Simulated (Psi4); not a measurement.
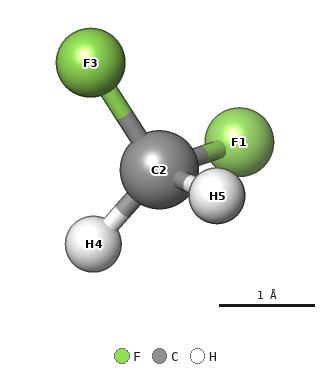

Figure 1. The input geometry (ball-and-stick view, seen at a tilt; atoms are numbered from 1 in the order of the input).

## Frequency calculation, with input and output: CH₂F₂

System: CH₂F₂, SMILES FCF.
Method: TPSS/6-311G**, RKS (Psi4 1.11).

The geometry was optimised with TPSS/6-311G** (4 decimals).

Input (run.py)
```python
import numpy as np
from ase.calculators.psi4 import Psi4
from ase.io import read
from ase.vibrations import Vibrations

mol = read('ch2f2.sdf')
calc = Psi4(atoms=mol, method='tpss', basis='6-311G**', memory='1600MB', num_threads=1, charge=0, multiplicity=1, label='ch2f2')
mol.calc = calc

vib = Vibrations(mol, delta=0.01)
vib.run()
vib.summary()
```

File ch2f2.sdf
```

     RDKit          3D

  5  4  0  0  0  0  0  0  0  0999 V2000
   -1.1080    0.1494    0.6916 F   0  0  0  0  0  0  0  0  0  0  0  0
    0.0113   -0.0572   -0.0772 C   0  0  0  0  0  0  0  0  0  0  0  0
    1.0947   -0.2004    0.7552 F   0  0  0  0  0  0  0  0  0  0  0  0
   -0.1200   -0.9871   -0.6401 H   0  0  0  0  0  0  0  0  0  0  0  0
    0.1692    0.8247   -0.7070 H   0  0  0  0  0  0  0  0  0  0  0  0
  2  1  1  0
  3  2  1  0
  4  2  1  0
  5  2  1  0
M  END
$$$$
```

Run on 1 thread of Intel Xeon @ 2.90GHz (Ice Lake), 32 GiB of memory available, shared host.

Run as:
```bash
python run.py
```

Log
```
gradient() will perform analytic gradient computation.

   => Loading Basis Set <=

    Name: 6-311G**
    Role: ORBITAL
    Keyword: BASIS

         ---------------------------------------------------------
                                   SCF
                              RKS Reference
                        1 Threads,   1525 MiB Core
         ---------------------------------------------------------

  ==> Geometry <==

    Molecular point group: c1
    Full point group: C1

    Geometry (in Angstrom), charge = 0, multiplicity = 1:

       Center              X                  Y                   Z               Mass
    ------------   -----------------  -----------------  -----------------  -----------------
         F           -1.106702353721     0.184372186910     0.206852141598    18.998403162730
         C            0.012597646279    -0.022227813090    -0.561947858402    12.000000000000
         F            1.095997646279    -0.165427813090     0.270452141598    18.998403162730
         H           -0.118702353721    -0.952127813090    -1.124847858402     1.007825032230
         H            0.170497646279     0.859672186910    -1.181747858402     1.007825032230

  Running in c1 symmetry.

  Rotational constants: A =      1.62868  B =      0.34412  C =      0.30134 [cm^-1]
  Rotational constants: A =  48826.74321  B =  10316.44993  C =   9033.92146 [MHz]
  Nuclear repulsion =   76.410743336605265

  Charge       = 0
  Multiplicity = 1
  Electrons    = 26
  Nalpha       = 13
  Nbeta        = 13

  ==> Algorithm <==

  SCF Algorithm Type is DF.
  DIIS enabled.
  MOM disabled.
  Fractional occupation disabled.
  Guess Type is SAD.
  Energy threshold   = 1.00e-08
  Density threshold  = 1.00e-08
  Integral threshold = 1.00e-12

  ==> Primary Basis <==

  Basis Set: 6-311G**
    Blend: 6-311G**
    Number of shells: 32
    Number of basis functions: 66
    Number of Cartesian functions: 69
    Spherical Harmonics?: true
    Max angular momentum: 2

  ==> DFT Potential <==

   => LibXC <=

    Version 7.1.2

   => Composite Functional: TPSS <=

    TPSS Meta-GGA XC Functional

    Deriv               =              1
    GGA                 =           TRUE
    Meta                =           TRUE

    Exchange Hybrid     =          FALSE
    MP2 Hybrid          =          FALSE

   => Exchange Functionals <=

    1.0000   XC_MGGA_X_TPSS

   => Correlation Functionals <=

    1.0000   XC_MGGA_C_TPSS

   => LibXC Density Thresholds  <==

    XC_MGGA_C_TPSS:  1.00E-15
    XC_MGGA_X_TPSS:  1.00E-15

   => Molecular Quadrature <=

    Radial Scheme          =       TREUTLER
    Pruning Scheme         =           NONE
    Nuclear Scheme         =       TREUTLER

    Blocking Scheme        =         OCTREE
    BS radius alpha        =              1
    Pruning alpha          =              1
    Radial Points          =             75
    Spherical Points       =            302
    Total Points           =         109367
    Total Blocks           =            874
    Max Points             =            256
    Max Functions          =             66
    Weights Tolerance      =       1.00E-15

   => Loading Basis Set <=

    Name: (6-311G** AUX)
    Role: JKFIT
    Keyword: DF_BASIS_SCF

  ==> Integral Setup <==

  DFHelper Memory: AOs need 0.011 GiB; user supplied 0.676 GiB.
  SCF_SUBTYPE=INCORE selected. In-core MEM_DF algorithm will be used.
  Using in-core AOs.

  ==> MemDFJK: Density-Fitted J/K Matrices <==

    J tasked:                   Yes
    K tasked:                    No
    wK tasked:                   No
    Memory [MiB]:               691
    Algorithm:                 Core
    Schwarz Cutoff:           1E-12
    Mask sparsity (%):       1.1478
    Fitting Condition:        1E-10

   => Auxiliary Basis Set <=

  Basis Set: (6-311G** AUX)
    Blend: CC-PVTZ-JKFIT
    Number of shells: 95
    Number of basis functions: 297
    Number of Cartesian functions: 358
    Spherical Harmonics?: true
    Max angular momentum: 4

  Cached 100.0% of DFT collocation blocks in 0.442 [GiB].

  Minimum eigenvalue in the overlap matrix is 1.2469263024E-02.
  Reciprocal condition number of the overlap matrix is 2.5356320022E-03.
    Using symmetric orthogonalization.

  ==> Pre-Iterations <==

  SCF Guess: Superposition of Atomic Densities via on-the-fly atomic UHF (no occupation information).

   -------------------------
    Irrep   Nso     Nmo
   -------------------------
     A         66      66
   -------------------------
    Total      66      66
   -------------------------

  ==> Iterations <==

                           Total Energy        Delta E     RMS |[F,P]|

   @DF-RKS iter SAD:  -238.72060055857855   -2.38721e+02   0.00000e+00
   @DF-RKS iter   1:  -239.00907069707753   -2.88470e-01   6.27266e-03 DIIS/ADIIS
   @DF-RKS iter   2:  -239.00530030790503    3.77039e-03   6.70855e-03 DIIS/ADIIS
   @DF-RKS iter   3:  -239.07172872766580   -6.64284e-02   8.14891e-04 DIIS/ADIIS
   @DF-RKS iter   4:  -239.07245922998521   -7.30502e-04   4.35212e-04 DIIS/ADIIS
   @DF-RKS iter   5:  -239.07274052391736   -2.81294e-04   2.92056e-05 DIIS
   @DF-RKS iter   6:  -239.07274181106629   -1.28715e-06   4.34459e-06 DIIS
   @DF-RKS iter   7:  -239.07274183728481   -2.62185e-08   5.97813e-07 DIIS
   @DF-RKS iter   8:  -239.07274183754214   -2.57330e-10   3.69013e-07 DIIS
   @DF-RKS iter   9:  -239.07274183770457   -1.62430e-10   9.31254e-08 DIIS
   @DF-RKS iter  10:  -239.07274183771548   -1.09139e-11   3.10101e-09 DIIS
  Energy and wave function converged.

  ==> Post-Iterations <==

   Electrons on quadrature grid:
      Ntotal   =   25.9999761184 ; deviation = -2.388e-05

    Orbital Energies [Eh]
    ---------------------

    Doubly Occupied:

       1A    -24.400274     2A    -24.400211     3A    -10.141345
       4A     -1.163978     5A     -1.111637     6A     -0.651539
       7A     -0.493569     8A     -0.485423     9A     -0.481133
      10A     -0.355840    11A     -0.355116    12A     -0.339773
      13A     -0.297270

    Virtual:

      14A      0.042414    15A      0.078787    16A      0.083597
      17A      0.106309    18A      0.346327    19A      0.352718
      20A      0.388296    21A      0.389825    22A      0.518645
      23A      0.611563    24A      0.855227    25A      0.863093
      26A      0.889779    27A      0.921414    28A      1.114009
      29A      1.127518    30A      1.139200    31A      1.263443
      32A      1.421055    33A      1.482289    34A      1.484308
      35A      1.534825    36A      1.625872    37A      1.729517
      38A      1.819998    39A      1.848385    40A      1.996197
      41A      2.312558    42A      2.370986    43A      2.387535
      44A      2.651718    45A      2.776093    46A      3.006068
      47A      3.456178    48A      3.731443    49A      3.735266
      50A      3.757283    51A      3.805069    52A      3.830349
      53A      3.987988    54A      4.075505    55A      4.139983
      56A      4.583064    57A      4.739686    58A      5.996959
      59A      6.003932    60A      6.078213    61A      6.124337
      62A      6.255135    63A      6.491110    64A     23.647907
      65A     66.717727    66A     66.789776

    Final Occupation by Irrep:
              A
    DOCC [    13 ]
    NA   [    13 ]
    NB   [    13 ]

  @DF-RKS Final Energy:  -239.07274183771548

   => Energetics <=

    Nuclear Repulsion Energy =             76.4107433366052646
    One-Electron Energy =                -483.0453621293892184
    Two-Electron Energy =                 194.7156922341371512
    DFT Exchange-Correlation Energy =     -27.1538152790686738
    Empirical Dispersion Energy =           0.0000000000000000
    VV10 Nonlocal Energy =                  0.0000000000000000
    Total Energy =                       -239.0727418377154834

Computation Completed

Properties will be evaluated at   0.000000,   0.000000,   0.000000 [a0]

Properties computed using the SCF density matrix

 Multipole Moments:

 ------------------------------------------------------------------------------------
     Multipole            Electronic (a.u.)      Nuclear  (a.u.)        Total (a.u.)
 ------------------------------------------------------------------------------------

 L = 1.  Multiply by 2.5417464519 to convert [e a0] to [Debye]
 Dipole X            :         -0.0419921            0.0586548            0.0166628
 Dipole Y            :          0.0759414           -0.1045456           -0.0286042
 Dipole Z            :          1.8648938           -2.6126301           -0.7477363
 Magnitude           :                                                    0.7484687

 ------------------------------------------------------------------------------------

	total time  =          6 seconds =       0.10 minutes

         ------------------------------------------------------------
                                   SCF GRAD
         ------------------------------------------------------------

  ==> Geometry <==

    Molecular point group: c1
    Full point group: C1

    Geometry (in Angstrom), charge = 0, multiplicity = 1:

       Center              X                  Y                   Z               Mass
    ------------   -----------------  -----------------  -----------------  -----------------
         F           -1.106702353721     0.184372186910     0.206852141598    18.998403162730
         C            0.012597646279    -0.022227813090    -0.561947858402    12.000000000000
         F            1.095997646279    -0.165427813090     0.270452141598    18.998403162730
         H           -0.118702353721    -0.952127813090    -1.124847858402     1.007825032230
         H            0.170497646279     0.859672186910    -1.181747858402     1.007825032230

  Nuclear repulsion =   76.410743336605265

  ==> Basis Set <==

  Basis Set: 6-311G**
    Blend: 6-311G**
    Number of shells: 32
    Number of basis functions: 66
    Number of Cartesian functions: 69
    Spherical Harmonics?: true
    Max angular momentum: 2

  ==> DFJKGrad: Density-Fitted SCF Gradients <==

    Gradient:                    1
    J tasked:                  Yes
    K tasked:                   No
    wK tasked:                  No
    Integrals threads:           1
    Memory [MiB]:             1144
    Schwarz Cutoff:          1E-12
    Fitting Condition:       1E-10

   => Auxiliary Basis Set <=

  Basis Set: (6-311G** AUX)
    Blend: CC-PVTZ-JKFIT
    Number of shells: 95
    Number of basis functions: 297
    Number of Cartesian functions: 358
    Spherical Harmonics?: true
    Max angular momentum: 4

  ==> DFT Potential <==

   => LibXC <=

    Version 7.1.2

   => Composite Functional: TPSS <=

    TPSS Meta-GGA XC Functional

    Deriv               =              1
    GGA                 =           TRUE
    Meta                =           TRUE

    Exchange Hybrid     =          FALSE
    MP2 Hybrid          =          FALSE

   => Exchange Functionals <=

    1.0000   XC_MGGA_X_TPSS

   => Correlation Functionals <=

    1.0000   XC_MGGA_C_TPSS

   => LibXC Density Thresholds  <==

    XC_MGGA_C_TPSS:  1.00E-15
    XC_MGGA_X_TPSS:  1.00E-15

   => Molecular Quadrature <=

    Radial Scheme          =       TREUTLER
    Pruning Scheme         =           NONE
    Nuclear Scheme         =       TREUTLER

    Blocking Scheme        =         OCTREE
    BS radius alpha        =              1
    Pruning alpha          =              1
    Radial Points          =             75
    Spherical Points       =            302
    Total Points           =         109367
    Total Blocks           =            874
    Max Points             =            256
    Max Functions          =             66
    Weights Tolerance      =       1.00E-15

  -Total Gradient:
     Atom            X                  Y                   Z
    ------   -----------------  -----------------  -----------------
       1        0.000417834800     0.000217210379    -0.000288443313
       2        0.000303166546     0.002023802227    -0.002325790621
       3       -0.000231193991     0.000307650170    -0.000243387583
       4       -0.000026702530    -0.000152952348     0.000356708157
       5       -0.000467810733    -0.002396174298     0.002673178341

	total time  =          1 seconds =       0.02 minutes
```

Standard output
```
---------------------
  #    meV     cm^-1
---------------------
  0    2.6i     20.7i
  1    1.3i     10.3i
  2    0.3i      2.6i
  3    0.3       2.1
  4    0.3       2.3
  5    0.4       3.4
  6   62.8     506.4
  7  129.8    1047.0
  8  133.7    1078.6
  9  144.0    1161.3
 10  154.3    1244.6
 11  179.6    1448.9
 12  187.8    1514.6
 13  373.7    3013.9
 14  382.9    3088.4
---------------------
Zero-point energy: 0.875 eV
```

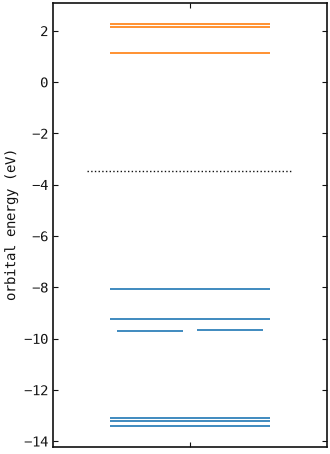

Figure 2. Orbital energies near the frontier; the dotted line parts filled from empty levels, and levels within 0.02 eV of each other stand side by side. Highest filled −8.08 eV, lowest empty 1.14 eV, 9.22 eV apart.

Key numbers

```tsv
quantity	value
outcome	converged
total energy	−239.072767 hartree
basis functions	66
HOMO	−8.08 eV
LUMO	1.14 eV
dipole moment	1.90 D
wall time	3.7 min
peak memory	1.2 GiB
```
